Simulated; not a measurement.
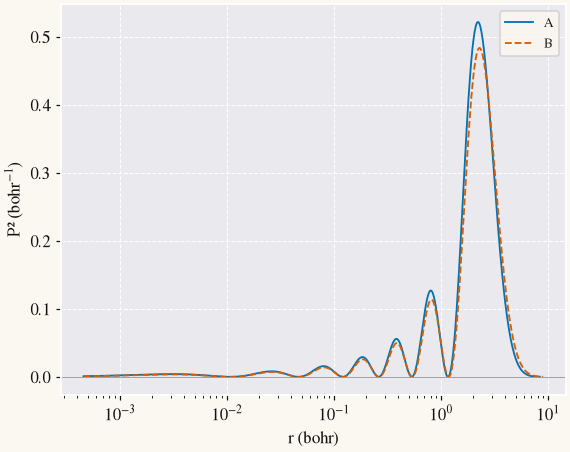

Two nuclei with the same 109 electrons, [Rn] 5f14 6d7 7s2 (high spin), were computed: Mt; Z = 109.5 with 109 electrons. Theory: scalar-relativistic Kohn-Sham, PBE, spin-polarised, spherical densities, finite nucleus (computed with the in-house radial solver).

The plot shows P² of the 7s down orbital in both runs (large components where relativistic).

Question: Which curve belongs to which run?

Answer: A is Z = 109.5 with 109 electrons (⟨r⟩ = 2.60 bohr, eigenvalue −11.7 eV); B is Mt (⟨r⟩ = 2.75 bohr, eigenvalue −7.40 eV). The larger nuclear charge pulls the orbital in.

Of two timed runs behind this, the shorter needed 0.27 s of wall time and the longer 0.28 s, on one thread (processor not recorded).
